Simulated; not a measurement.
## SnGe (model cell, started as wurtzite): heat capacity C_V against temperature, fitted and tested on a withheld row

System: SnGe (model cell, started as wurtzite), 2 Ge and 2 Sn in the cell, space group P6_3mc. Cell as run: a = 4.268, b = 4.268, c = 7.027 Å, angles 90.0, 90.0, 120.0°, 4 atoms. From the study “SnGe (model cell, started as wurtzite): phonons and vibrational spectra”.

Method: DFT LDA, scalar-relativistic, plane waves, PAW; PAW set soft_1. Settings shared by all rows: cutoff 420 eV, 12×12×6 k-mesh, 3×3×2 q-mesh, Methfessel-Paxton occupations, smearing width 0.2 eV, PAW set soft 1. The program's warnings: phonon interpolation lacks quadrupole term. Spin-orbit coupling is left out, which can matter for the heavy elements here. The starting cell was built on a prototype and not taken from a measurement, so the phase need not exist. These are harmonic frequencies at zero temperature: anharmonic shifts, linewidths and thermal expansion are left out.

Harmonic thermodynamic functions per atom, from the density of states. Interpolated from a 3×3×2 q mesh.

Computed values, one withheld:

```
temperature (K)  heat capacity C_V (J/mol-atom/K)
              0                              0.00
             50                              9.10
            100                             16.71
            200                             22.20
            300                                 ?
            400                             24.20
            500                             24.46
            600                             24.61
            700                             24.69
            800                             24.75
            900                             24.79
           1000                             24.82
```

**Question.** Fit the rows given and predict the heat capacity C_V at temperature = 300 K.

**Law.** At high temperature the harmonic heat capacity approaches 3R as C_V = 3R (1 − Θ²/20T² + b/T⁴), a parabola in 1/T², with Θ the second-moment Debye temperature. Only rows above 0.85 × 3R are used. In symbols, C_V = c0 + c1 w + c2 w², w = 10⁴/T², with heat capacity C_V in J/mol-atom/K.

**Fit.** Least squares on 8 rows gives c0 = 24.9391, c1 = -12.1232 and c2 = 4.6678.

```
temperature (K)         w  computed     fit  computed − fit
            200      0.25     22.20  22.200           0.000
            400    0.0625     24.20  24.200           0.000
            500      0.04     24.46  24.462          -0.002
            600  0.027778     24.61  24.606           0.004
            700  0.020408     24.69  24.694          -0.004
            800  0.015625     24.75  24.751          -0.001
            900  0.012346     24.79  24.790           0.000
           1000      0.01     24.82  24.818           0.002
```

The intercept, 24.94, stands against 3R = 24.94 J/(mol K). From the linear term, Θ = √(−20 × 10⁴ c1 / c0) = 312 K.

**Prediction.** At temperature = 300 K, w = 0.11111, so the law predicts 23.650 J/mol-atom/K. The computed value is 23.65 J/mol-atom/K, within one unit of its last digit of the prediction. The row lies between fitted rows, so this is an interpolation. The miss is of the size of the rounding of the printed values.

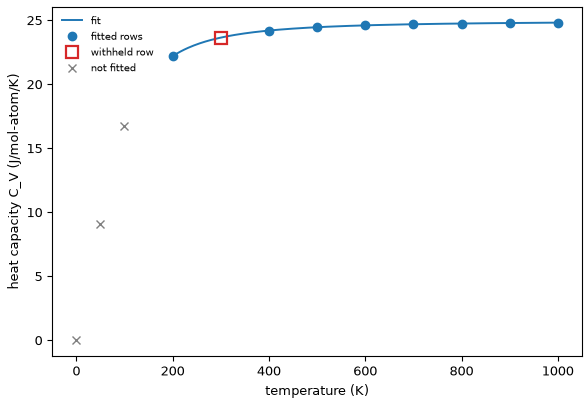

The rows, the fitted law and the withheld row.

Measured cost: 13 min on 4 threads of AMD EPYC 9R45 (Zen 5), shared host (DFPT phonons, LDA, SnGe, 4 atoms, k-mesh 12×12×6, cutoff 420 eV, q-mesh 3×3×2).

[Logs are printed without paths, hosts, clocks, repeated set-up lines and the standing remarks that a program may print on its own settings, such as how far it seeks lower states.]

[Hosts, paths, dates, database ids (printed as entryN), source tags and the programs' standing remarks are cut or masked in the printed files.]
